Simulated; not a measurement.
## Lattice dynamics of RbCl (model cell, started as wurtzite)

Aim: the vibrations of RbCl (model cell, started as wurtzite), their spectra, and whether the structure is stable.

Main program and level: unnamed code; DFT PBEsol, scalar-relativistic, plane waves, PAW; PAW set soft_1.

The structure was built from a prototype and need not be the compound's stable phase.

## Step 1: Set-up

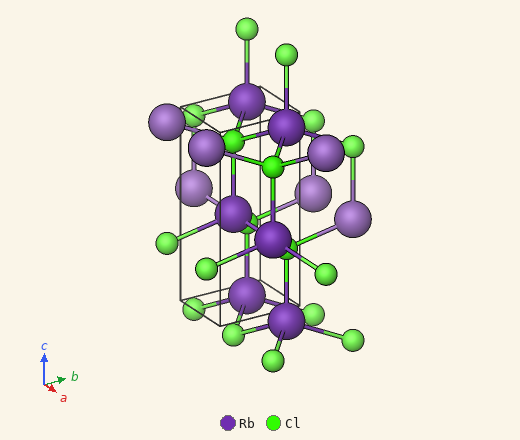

Start, viewed slightly off an axis; rubidium purple, chlorine green. 2×1×1 cells are drawn. Some periodic images of atoms are drawn too.

## Step 2: Bringing the structure to rest

The cell and atoms are relaxed, since residual forces and stress would shift the frequencies.

The input, input.yaml:

```yaml
crystal:
  lattice:
    - [5.1116, 0.0, 0.0]
    - [-2.5558, 4.42677, 0.0]
    - [0.0, 0.0, 8.34723]
  atoms:
    - { symbol: Rb, position: [0.333333, 0.666667, 0.0] }
    - { symbol: Rb, position: [0.666667, 0.333333, 0.5] }
    - { symbol: Cl, position: [0.333333, 0.666667, 0.375] }
    - { symbol: Cl, position: [0.666667, 0.333333, 0.875] }
kpoints:
  mp_grid: { grid: [6, 6, 4] }
hamiltonian:
  xc: pbesol
  pseudopotentials: { kind: paw, paw: { folder: soft_1 }, xc_functional: pbe }
scf:
  occupations: { method: gaussian, width: 0.02 }
output:
  forces: true
  stress: true
  eigenvalues: true
relax:
  adjacent_minimum: "off"
  f_tol: 0.005
  max_steps: 80
  cell: { stress_tol: 0.05 }
```

On the command line:

```bash
> dft run input.yaml --threads 4 --pin off --max-ram 10240MiB --backend cpu --events-out ev --progress --plain --runs-dir out
```

Numbers of over 12 decimals in the logs are rounded to 6 here.

Log:

```text
Warning: the atoms were moved onto the symmetric positions of the space group found under crystal.symmetry.tolerance 1.0e-5 (fractional; no operation is sought that the atoms, as they stand in a round, miss by more than twice it, and no atom is moved by as much as it), and the run uses the moved positions. Before a round's move an operation carried an atom to 5.11e-6 Å from where it should land, the largest such dist [...]
Engine: dft, x86_64-unknown-linux-gnu
Pseudopotentials: kind: paw
Pseudopotential: Rb, paw, valence charge 9, recommended cutoff 420 eV (normal), soft_1/Rb.paw
Pseudopotential: Cl, paw, valence charge 7, recommended cutoff 420 eV (normal), soft_1/Cl.paw
Functional definition: PBEsol
  exchange = pbesol_x
  correlation = pbesol_c
Crystal: 4 atoms, lattice volume = 188.880 Å³
Basis set: ecut = 420 eV, 3717 PW (Γ), exchange–correlation on 72×72×120 points (8 copies of the dense FFT grid, shifted against one another)
Bands: 20, of which v1, the nominal top of the filled ones, is band 16 counted from 1 (15 counted from 0)
Symmetry: 12 space group operations
Space group: P63mc (ITA 186), of the structure as read, at distance tolerance 5.7e-5 Å
k-points: 21 of 144 (time reversal used)
Non-local potential: Rb, projectors of the file, l = 0: 3, l = 1: 2, l = 2: 2
Non-local potential: Cl, projectors of the file, l = 0: 2, l = 1: 2, l = 2: 1
PAW form: soft (Blöchl's): semilocal exchange-correlation on the pseudo side does not see the compensation charge
PAW frozen core: Rb, regenerated for the run's functional, and the local potential with it (the file was generated under x = pbe(κ = 0.804, μ = 0.219515), c = pbe(β = 0.066725))
PAW frozen core: Cl, regenerated for the run's functional, and the local potential with it (the file was generated under x = pbe(κ = 0.804, μ = 0.219515), c = pbe(β = 0.066725))
PAW one-centre angular grid: Rb, 110 points (default); XC on 64 Gauss nodes
PAW one-centre angular grid: Cl, 110 points (default); XC on 64 Gauss nodes
Initial density: superposition of atomic densities (chi_scale 0.1, normalization cell, long waves kept (reshape's long-wave potential 0.00 eV rms))
Initial wavefunctions: pseudopotential atomic-orbital guess
Functional: x = pbesol(κ = 0.804, μ = 0.123457), c = pbesol(β = 0.046)
SCF iter   1: F=—  HF=-8564.372720 eV  |F-HF|=—  |Δ(HF+E_count)|=         —  Δρ=3.30e-2  dr2=3.74e0  ethr=3.10e-3  ⟨swp⟩=9.6  Hψ=2540  notcnv=0
preconditioner: auto → Resta (q_TF=auto, 2.029 Å⁻¹)  ε∞=2.4  [insulator: Δε(μ)=3.418 eV  Ē_g=12.084 eV  σ=0.020 eV  W_gap=1.00  n_scr=22 (ndim 8)  ℏωp=14.3 eV  f_vac=0.022  D(μ)=0.00/eV (n_scr^D=0)  ε∞_Penn≈2.4]
SCF iter   2: F=—  HF=-8563.087217 eV  |F-HF|=—  |Δ(HF+E_count)|=    1.29e0  Δρ=9.71e-3  dr2=5.04e-1  ethr=3.10e-3  ⟨swp⟩=3.0  Hψ=1106  notcnv=0
SCF iter   3: F=—  HF=-8562.941084 eV  |F-HF|=—  |Δ(HF+E_count)|=   1.46e-1  Δρ=4.23e-3  dr2=7.91e-2  ethr=1.58e-3  ⟨swp⟩=3.0  Hψ=811  notcnv=0
SCF iter   4: F=—  HF=-8562.969194 eV  |F-HF|=—  |Δ(HF+E_count)|=   2.81e-2  Δρ=1.20e-3  dr2=6.90e-3  ethr=2.47e-4  ⟨swp⟩=4.0  Hψ=916  notcnv=0
SCF iter   5: F=—  HF=-8562.979898 eV  |F-HF|=—  |Δ(HF+E_count)|=   1.07e-2  Δρ=2.84e-4  dr2=3.23e-4  ethr=2.16e-5  ⟨swp⟩=4.9  Hψ=932  notcnv=0
SCF iter   6: F=—  HF=-8562.981351 eV  |F-HF|=—  |Δ(HF+E_count)|=   1.45e-3  Δρ=6.42e-5  dr2=9.16e-6  ethr=1.01e-6  ⟨swp⟩=3.0  Hψ=847  notcnv=0
SCF iter   7: F=—  HF=-8562.981293 eV  |F-HF|=—  |Δ(HF+E_count)|=   5.86e-5  Δρ=7.55e-6  dr2=1.80e-7  ethr=2.86e-8  ⟨swp⟩=2.0  Hψ=752  notcnv=0
SCF iter   8: F=-8562.981294 eV  HF=-8562.981294 eV  |F-HF|=3.02e-8  |Δ(HF+E_count)|=   1.12e-6  Δρ=1.86e-6  dr2=7.84e-9  ethr=3.13e-10  ⟨swp⟩=9.1  Hψ=2556  notcnv=0
SCF 1 converged in 8 iterations: F = -8562.981294 eV  dr2 = 7.84e-9
  greatest PAW one-centre occupation: 0.973 electrons in one spin orbital (limit 2), on the Rb atom at site 1 (counted from 0), in its partial waves of l = 0
relax step   1: F+E_penalty+E_count = -8562.98129389 eV  Δ(F+E_penalty+E_count) = +0.000e0 eV  max|allowed force component| = 2.064e-2 eV/Å  Δτ_max = 0.0000 Å  P = +0.251 GPa  Ω = 188.880 Å³  (8 SCF iters, dr2 threshold 1.00e-7 eV, accepted)
Crystal: 4 atoms, lattice volume = 190.961 Å³
Basis set: ecut = 420 eV, 3753 PW (Γ), exchange–correlation on 72×72×120 points (8 copies of the dense FFT grid, shifted against one another)
Initial density: handed on by an earlier stage of this run
Initial wavefunctions: those handed on with the density
iter 1 solved again at ethr=3.69e-6 eV; its pass at ethr=3.10e-3 eV (dr2=1.18e-3 eV) is discarded
SCF iter   1: F=—  HF=-8562.985746 eV  |F-HF|=—  |Δ(HF+E_count)|=         —  Δρ=4.89e-4  dr2=6.83e-4  ethr=3.69e-6  ⟨swp⟩=3.0  Hψ=3000  notcnv=0
preconditioner: auto → Resta (q_TF=auto, 2.026 Å⁻¹)  ε∞=2.4  [insulator: Δε(μ)=4.642 eV  Ē_g=12.195 eV  σ=0.020 eV  W_gap=1.00  n_scr=22 (ndim 8)  ℏωp=14.2 eV  f_vac=0.308  D(μ)=0.00/eV (n_scr^D=0)  ε∞_Penn≈2.4]
SCF iter   2: F=—  HF=-8562.985564 eV  |F-HF|=—  |Δ(HF+E_count)|=   1.82e-4  Δρ=2.14e-4  dr2=1.19e-4  ethr=2.13e-6  ⟨swp⟩=3.0  Hψ=686  notcnv=0
SCF iter   3: F=—  HF=-8562.985491 eV  |F-HF|=—  |Δ(HF+E_count)|=   7.34e-5  Δρ=5.63e-5  dr2=8.93e-6  ethr=3.72e-7  ⟨swp⟩=2.0  Hψ=716  notcnv=0
SCF iter   4: F=—  HF=-8562.985501 eV  |F-HF|=—  |Δ(HF+E_count)|=   9.85e-6  Δρ=1.59e-5  dr2=9.26e-7  ethr=2.79e-8  ⟨swp⟩=2.9  Hψ=778  notcnv=0
SCF iter   5: F=-8562.985502 eV  HF=-8562.985501 eV  |F-HF|=2.01e-7  |Δ(HF+E_count)|=   8.93e-7  Δρ=4.42e-6  dr2=5.46e-8  ethr=7.84e-10  ⟨swp⟩=7.9  Hψ=2229  notcnv=0
SCF 2 converged in 5 iterations: F = -8562.985502 eV  dr2 = 5.46e-8
relax step   2: F+E_penalty+E_count = -8562.98550169 eV  Δ(F+E_penalty+E_count) = -4.208e-3 eV  max|allowed force component| = 1.559e-2 eV/Å  Δτ_max = 0.0091 Å  P = +0.122 GPa  Ω = 190.961 Å³  energy of the carried Pulay correction = -2.129e-5 eV  (5 SCF iters, dr2 threshold 2.51e-7 eV, accepted)
Crystal: 4 atoms, lattice volume = 194.429 Å³
Basis set: ecut = 420 eV, 3801 PW (Γ), exchange–correlation on 72×72×120 points (8 copies of the dense FFT grid, shifted against one another)
iter 1 solved again at ethr=1.92e-5 eV; its pass at ethr=3.10e-3 eV (dr2=6.13e-3 eV) is discarded
SCF iter   1: F=—  HF=-8562.993439 eV  |F-HF|=—  |Δ(HF+E_count)|=         —  Δρ=1.61e-3  dr2=6.53e-3  ethr=1.92e-5  ⟨swp⟩=2.0  Hψ=3108  notcnv=0
preconditioner: auto → Resta (q_TF=auto, 2.020 Å⁻¹)  ε∞=2.3  [insulator: Δε(μ)=4.627 eV  Ē_g=12.188 eV  σ=0.020 eV  W_gap=1.00  n_scr=22 (ndim 8)  ℏωp=14.1 eV  f_vac=0.312  D(μ)=0.00/eV (n_scr^D=0)  ε∞_Penn≈2.3]
SCF iter   2: F=—  HF=-8562.991440 eV  |F-HF|=—  |Δ(HF+E_count)|=   2.00e-3  Δρ=6.75e-4  dr2=1.01e-3  ethr=1.92e-5  ⟨swp⟩=2.0  Hψ=758  notcnv=0
SCF iter   3: F=—  HF=-8562.991289 eV  |F-HF|=—  |Δ(HF+E_count)|=   1.52e-4  Δρ=1.60e-4  dr2=5.34e-5  ethr=3.15e-6  ⟨swp⟩=2.0  Hψ=744  notcnv=0
SCF iter   4: F=—  HF=-8562.991267 eV  |F-HF|=—  |Δ(HF+E_count)|=   2.16e-5  Δρ=2.92e-5  dr2=3.04e-6  ethr=1.67e-7  ⟨swp⟩=3.0  Hψ=815  notcnv=0
SCF iter   5: F=—  HF=-8562.991271 eV  |F-HF|=—  |Δ(HF+E_count)|=   3.39e-6  Δρ=1.11e-5  dr2=2.92e-7  ethr=9.50e-9  ⟨swp⟩=2.0  Hψ=714  notcnv=0
SCF iter   6: F=-8562.991271 eV  HF=-8562.991271 eV  |F-HF|=3.30e-8  |Δ(HF+E_count)|=   6.13e-7  Δρ=1.66e-6  dr2=7.71e-9  ethr=2.81e-10  ⟨swp⟩=7.9  Hψ=2200  notcnv=0
SCF 3 converged in 6 iterations: F = -8562.991271 eV  dr2 = 7.71e-9
relax step   3: F+E_penalty+E_count = -8562.99127124 eV  Δ(F+E_penalty+E_count) = -5.770e-3 eV  max|allowed force component| = 5.015e-4 eV/Å  Δτ_max = 0.0333 Å  P = -0.093 GPa  Ω = 194.429 Å³  energy of the carried Pulay correction = -5.625e-5 eV  (6 SCF iters, dr2 threshold 8.99e-8 eV, accepted)
[... from here on, the SCF cycles and remarks between the steps are left out ...]
relax step   4: F+E_penalty+E_count = -8562.99601673 eV  Δ(F+E_penalty+E_count) = -4.745e-3 eV  max|allowed force component| = 2.539e-3 eV/Å  Δτ_max = 0.0265 Å  P = -0.070 GPa  Ω = 193.373 Å³  energy of the carried Pulay correction = -4.567e-5 eV  (6 SCF iters, dr2 threshold 1.45e-7 eV, accepted)
relax step   5: F+E_penalty+E_count = -8563.01312104 eV  Δ(F+E_penalty+E_count) = -1.710e-2 eV  max|allowed force component| = 4.300e-2 eV/Å  Δτ_max = 0.0757 Å  P = -0.064 GPa  Ω = 190.075 Å³  energy of the carried Pulay correction = -1.225e-5 eV  (6 SCF iters, dr2 threshold 1.12e-7 eV, accepted)
relax step   6: F+E_penalty+E_count = -8563.05617246 eV  Δ(F+E_penalty+E_count) = -4.305e-2 eV  max|allowed force component| = 5.848e-2 eV/Å  Δτ_max = 0.1151 Å  P = -0.134 GPa  Ω = 185.108 Å³  energy of the carried Pulay correction = +3.919e-5 eV  (6 SCF iters, dr2 threshold 1.16e-7 eV, accepted)
relax step   7: F+E_penalty+E_count = -8563.12868552 eV  Δ(F+E_penalty+E_count) = -7.251e-2 eV  max|allowed force component| = 1.266e-1 eV/Å  Δτ_max = 0.1019 Å  P = -0.177 GPa  Ω = 179.489 Å³  energy of the carried Pulay correction = +9.906e-5 eV  (6 SCF iters, dr2 threshold 4.00e-7 eV, accepted)
relax step   8: F+E_penalty+E_count = -8563.20370958 eV  Δ(F+E_penalty+E_count) = -7.502e-2 eV  max|allowed force component| = 4.655e-2 eV/Å  Δτ_max = 0.1380 Å  P = +0.054 GPa  Ω = 172.450 Å³  energy of the carried Pulay correction = +1.767e-4 eV  (6 SCF iters, dr2 threshold 4.00e-7 eV, accepted)
relax step   9: F+E_penalty+E_count = -8563.20540260 eV  Δ(F+E_penalty+E_count) = -1.693e-3 eV  max|allowed force component| = 2.623e-3 eV/Å  Δτ_max = 0.0208 Å  P = +0.001 GPa  Ω = 173.003 Å³  energy of the carried Pulay correction = +1.705e-4 eV  (5 SCF iters, dr2 threshold 1.35e-7 eV, accepted)
relax step  10: F+E_penalty+E_count = -8563.19978506 eV  Δ(F+E_penalty+E_count) = +5.618e-3 eV  max|allowed force component| = 1.329e-2 eV/Å  Δτ_max = 0.0068 Å  P = -0.104 GPa  Ω = 175.349 Å³  energy of the carried Pulay correction = +1.444e-4 eV  (8 SCF iters, rejected (line search))
relax step  11: F+E_penalty+E_count = -8563.20541254 eV  Δ(F+E_penalty+E_count) = -9.943e-6 eV  max|allowed force component| = 2.120e-4 eV/Å  Δτ_max = 0.0014 Å  P = +0.004 GPa  Ω = 172.991 Å³  energy of the carried Pulay correction = +1.706e-4 eV  (8 SCF iters, accepted)
Basis set: ecut = 420 eV, 3393 PW (Γ), exchange–correlation on 80×80×90 points (8 copies of the dense FFT grid, shifted against one another)
Initial wavefunctions: pseudopotential atomic-orbital guess (no wavefunctions were taken with the density)
iter 1 solved again at ethr=1.27e-7 eV; its pass at ethr=3.10e-3 eV (dr2=4.07e-5 eV) is discarded
SCF iter   1: F=—  HF=-8563.205335 eV  |F-HF|=—  |Δ(HF+E_count)|=         —  Δρ=6.55e-5  dr2=7.63e-7  ethr=1.27e-7  ⟨swp⟩=4.7  Hψ=4110  notcnv=0
preconditioner: auto → Resta (q_TF=auto, 2.059 Å⁻¹)  ε∞=2.4  [insulator: Δε(μ)=4.644 eV  Ē_g=12.472 eV  σ=0.020 eV  W_gap=1.00  n_scr=22 (ndim 8)  ℏωp=14.9 eV  f_vac=0.250  D(μ)=0.00/eV (n_scr^D=0)  ε∞_Penn≈2.4]
SCF iter   2: F=—  HF=-8563.205462 eV  |F-HF|=—  |Δ(HF+E_count)|=   1.27e-4  Δρ=3.36e-5  dr2=1.97e-7  ethr=2.39e-9  ⟨swp⟩=2.1  Hψ=731  notcnv=0
SCF iter   3: F=—  HF=-8563.205493 eV  |F-HF|=—  |Δ(HF+E_count)|=   3.07e-5  Δρ=9.26e-7  dr2=8.01e-10  ethr=6.16e-10  ⟨swp⟩=2.0  Hψ=754  notcnv=0
SCF iter   4: F=—  HF=-8563.205493 eV  |F-HF|=—  |Δ(HF+E_count)|=   3.34e-9  Δρ=3.90e-7  dr2=8.93e-11  ethr=1.00e-12  ⟨swp⟩=7.4  Hψ=2369  notcnv=0
SCF iter   5: F=-8563.205493 eV  HF=-8563.205493 eV  |F-HF|=1.82e-11  |Δ(HF+E_count)|=  5.26e-10  Δρ=5.71e-8  dr2=4.06e-12  ethr=1.00e-12  ⟨swp⟩=5.1  Hψ=1694  notcnv=0
SCF 12 converged in 5 iterations: F = -8563.205493 eV  dr2 = 4.06e-12
relax step  12: F+E_penalty+E_count = -8563.20549313 eV  Δ(F+E_penalty+E_count) = -8.059e-5 eV  max|allowed force component| = 2.117e-4 eV/Å  Δτ_max = 0.0000 Å  P = +0.004 GPa  Ω = 172.991 Å³  stress off target by 3.91e-3 GPa  SCF on the basis re-selected at this cell (its energy is not comparable with the rows above)  (5 SCF iters)
basis re-selected at this cell: Δ(F+E_penalty+E_count) = -8.059e-5 eV, ΔP = -0.000 GPa vs the last step (what re-selecting the basis moved, of the pressure what is left beyond the Pulay correction that the steps carried, after the strain that the cell walked since its last selection, with what the two solves' SCF thresholds leave and, on support functions, any second-order correction that the steps lacked; it is no measure of the basis error at this ecutwfc). The dense FFT grid was sized anew with the basis: this SCF ran on 40×40×45 points, the steps before it on 36×36×60, so part of this shift can come from that change (see relax.cell in the input reference). [rest of the remark cut]
SCF converged after 5 iterations
Free energy (F): -8563.205493 eV
Harris-Foulkes:  -8563.205493 eV  (|F-HF|=1.82e-11)
Internal energy: -8563.205493 eV  (E = F + TS)
E sigma→0 (E₀):  -8563.205493 eV
Fermi energy:    2.080646 eV
--- Per-component energies (eV) ---
  E_band       = -252.911525
  E_kinetic    = 668.860489
  E_local      = -1934.231028  (includes V_loc(G=0)·N_el)
  E_nonlocal   = 441.390010
  E_hartree    = 575.756711
  E_xc         = -459.794259
  E_vxc        = -491.096972  (∫ρ·V_xc dr)
  E_paw        = -6430.487131  (= ΣΔE_a)
  E_vpaw       = -89.347659  (= ΣTr[D̂ρ^β])
  E_aug_tail   = 0.000181  (compensation charges beyond the density's cutoff)
  E_ewald      = -1425.104672
  E_core_change = 0.404207  (= ΣΔE_core)
  E_smearing   = -0.000000  (= −TS)
  E_closure    = 0.000000  (closes the sum)
  Σ components = -8563.205493   (vs F -8563.205493, Δ=0.00e0)
--- Forces (eV/Å), atoms counted from 1 ---
  atom   1  Rb     0.00000000    -0.00000000     0.00021162
  atom   2  Rb     0.00000000     0.00000000     0.00021162
  atom   3  Cl     0.00000000    -0.00000000    -0.00021178
  atom   4  Cl     0.00000000     0.00000000    -0.00021178
  max |Σ_I F_I| component: 3.22e-7 eV/Å
--- Stress (GPa, compression-positive) ---
        0.003503       0.000000      -0.000000
       -0.000000       0.003503      -0.000000
       -0.000000      -0.000000       0.003910
  P = ⅓ Tr σ = 0.0036 GPa (0.036 kbar)
--- Band table (eV; the first three rows and the last of 21) ---
  k-point 0: bands = [... 12 lower, -0.5353, -0.5353, -0.5040, -0.2416, 4.4029, 7.4578, 7.4578, 7.5593]
  k-point 1: bands = [... 12 lower, -0.5848, -0.5541, -0.5541, -0.5108, 4.7782, 6.6845, 7.8629, 7.8629]
  k-point 2: bands = [... 12 lower, -0.5811, -0.5811, -0.5811, -0.5811, 5.6103, 5.6103, 8.8788, 8.8788]
  k-point 20: bands = [... 12 lower, -0.5378, -0.5378, -0.4504, -0.4504, 6.3212, 6.3212, 8.3802, 8.3802]
--- Relaxed structure (11 steps of the walk, 10 accepted, 1 SCFs on fresh bases) ---
  F+E_penalty+E_count = -8563.20549313 eV   max|allowed force component| = 2.117e-4 eV/Å   (the final SCF, on the basis selected at the relaxed cell)
  cell:  # Å, volume = 172.9907 Å³
    - [5.549165, 0, 0]
    - [-2.774582, 4.805718, 0]
    - [0, 0, 6.486896652068]
  atoms:
    - { symbol: Rb, position: [0.333333, 0.666667, -0.062513] }
    - { symbol: Rb, position: [0.666667, 0.333333, 0.437487] }
    - { symbol: Cl, position: [0.333333, 0.666667, 0.437513] }
    - { symbol: Cl, position: [0.666667, 0.333333, 0.937513] }
```

Wall time 13 s (4 threads of AMD EPYC 9R14 (Zen 4), shared host); peak memory 0.61 GiB.

Relaxation path:

| step | energy less that of the first step (eV) | largest force component (eV/Å) | pressure (GPa) | volume (Å³) |
| --- | --- | --- | --- | --- |
| 1 | 0.0000 | 0.0206 | 0.25 | 188.88 |
| 2 | -0.0042 | 0.0156 | 0.12 | 190.96 |
| 3 | -0.0100 | 0.0005 | -0.09 | 194.43 |
| 4 | -0.0147 | 0.0025 | -0.07 | 193.37 |
| 5 | -0.0318 | 0.0430 | -0.06 | 190.07 |
| 6 | -0.0749 | 0.0585 | -0.13 | 185.11 |
| 7 | -0.1474 | 0.1266 | -0.18 | 179.49 |
| 8 | -0.2224 | 0.0466 | 0.05 | 172.45 |
| 9 | -0.2241 | 0.0026 | 0.00 | 173.00 |
| 10 | -0.2185 | 0.0133 | -0.10 | 175.35 |
| 11 | -0.2241 | 0.0002 | 0.00 | 172.99 |
| 12* | -0.2242 | 0.0002 | 0.00 | 172.99 |

Relaxation steps marked * repeat the geometry before them on a plane-wave basis chosen anew for their cell, so energy and pressure can jump there. Relaxation step 10 was tried and not accepted.

The run keeps the 12 symmetry operations that it works with, so distortions that break them were not tested.

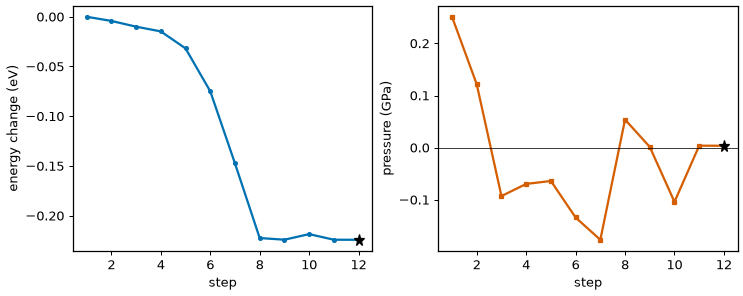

Energy and pressure along the relaxation. Stars mark steps on a basis chosen anew.

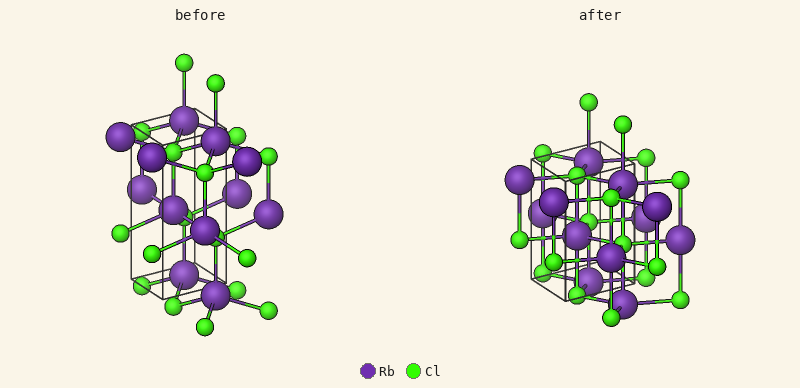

The structure before and after the relaxation, drawn at the same scale.

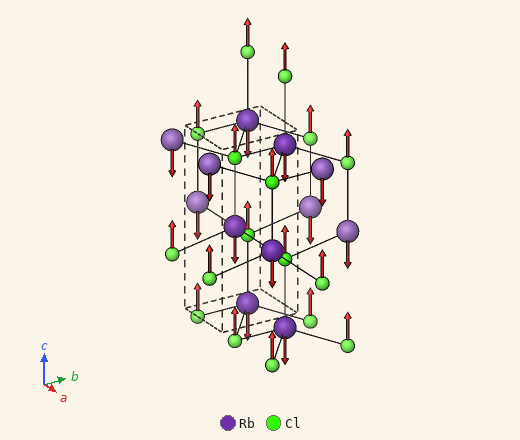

Displacements in the relaxation, exaggerated, measured against the changing cell; the longest in the cell stands for 0.41 Å. 2×1×1 cells are drawn. Some periodic images of atoms are drawn too.

| cell as run | before | after | change |
| --- | --- | --- | --- |
| a (Å) | 5.112 | 5.549 | +8.6 % |
| b (Å) | 5.112 | 5.549 | +8.6 % |
| c (Å) | 8.347 | 6.487 | -22.3 % |
| volume (Å³/atom) | 47.22 | 43.25 | -8.4 % |

The atoms that moved most (Å, as changes of fractional coordinates times the final cell):

| atom | dx | dy | dz | length |
| --- | --- | --- | --- | --- |
| Rb2 | 0.000 | 0.000 | -0.406 | 0.406 |
| Cl3 | 0.000 | 0.000 | 0.406 | 0.406 |
| Cl4 | 0.000 | 0.000 | 0.406 | 0.406 |
| Rb1 | 0.000 | 0.000 | -0.406 | 0.406 |

The relaxed structure:

```xyz
4
Lattice="5.5492 0.0000 0.0000 -2.7746 4.8057 0.0000 0.0000 0.0000 6.4869" Properties=species:S:1:pos:R:3 pbc="T T T"
Rb    0.0000    3.2038   -0.4055
Rb    2.7746    1.6019    2.8379
Cl    0.0000    3.2038    2.8381
Cl    2.7746    1.6019    6.0815
```

Numbers from this step:

```yaml
pressure: 0.003639 GPa
gap_on_the_k_mesh: 4.644 eV
volume_per_atom: 43.25 Å³
direct_gap_on_mesh: 4.644 eV
```

In this step the volume went from 47.22 to 43.25 Å³/atom.

## Step 3: Bringing the structure to rest

The relaxation is repeated from its end on the same settings, as a check that it has come to rest.

input.yaml, the sections that differ from step 2:

```yaml
crystal:
  lattice:
    - [5.5491646342, 0.0, 0.0]
    - [-2.7745823171, 4.805717543, 0.0]
    - [0.0, 0.0, 6.4868966521]
  atoms:
    - { symbol: Rb, position: [0.3333333333, 0.6666666667, -0.0625125126] }
    - { symbol: Rb, position: [0.6666666667, 0.3333333333, 0.4374874874] }
    - { symbol: Cl, position: [0.3333333333, 0.6666666667, 0.4375125126] }
    - { symbol: Cl, position: [0.6666666667, 0.3333333333, 0.9375125126] }
output:
  forces: true
  stress: true
  eigenvalues: true
  write_density: true
  write_potential: true
  elf: true
  volumetric_format: npy
# kpoints, hamiltonian, scf, relax: as in step 2
```

Log:

```text
[...]
Crystal: 4 atoms, lattice volume = 172.991 Å³
Basis set: ecut = 420 eV, 3393 PW (Γ), exchange–correlation on 80×80×90 points (8 copies of the dense FFT grid, shifted against one another)
Bands: 20, of which v1, the nominal top of the filled ones, is band 16 counted from 1 (15 counted from 0)
Symmetry: 12 space group operations
[...]
k-points: 21 of 144 (time reversal used)
[...]
--- Relaxed structure (1 steps of the walk, 1 accepted, 1 SCFs on fresh bases) ---
[...]
cell:  # Å, volume = 172.9907 Å³
    - [5.549165, 0.0, 0.0]
    - [-2.774582, 4.805718, 0.0]
    - [0.0, 0.0, 6.4868966521]
  atoms:
    - { symbol: Rb, position: [0.333333, 0.666667, -0.0625125126] }
    - { symbol: Rb, position: [0.666667, 0.333333, 0.4374874874] }
    - { symbol: Cl, position: [0.333333, 0.666667, 0.437513] }
    - { symbol: Cl, position: [0.666667, 0.333333, 0.9375125126] }
[key lines of the parts left out:]
SCF converged after 4 iterations
Free energy (F): -8563.205493 eV
Fermi energy:    2.080646 eV
P = ⅓ Tr σ = 0.0036 GPa (0.036 kbar)
```

Wall time 2.3 s (4 threads); peak memory 0.57 GiB; 8.3 s of CPU time.

Little changed from the start: no atom moved by 0.005 Å and no cell edge by 0.1 %.

In this step the volume went from 43.25 to 43.25 Å³/atom.

(Continued in part 2 of 3.)

[Logs are printed without paths, hosts, clocks, repeated set-up lines and the standing remarks that a program may print on its own settings, such as how far it seeks lower states.]

[Hosts, paths, dates, database ids (printed as entryN), source tags and the programs' standing remarks are cut or masked in the printed files.]
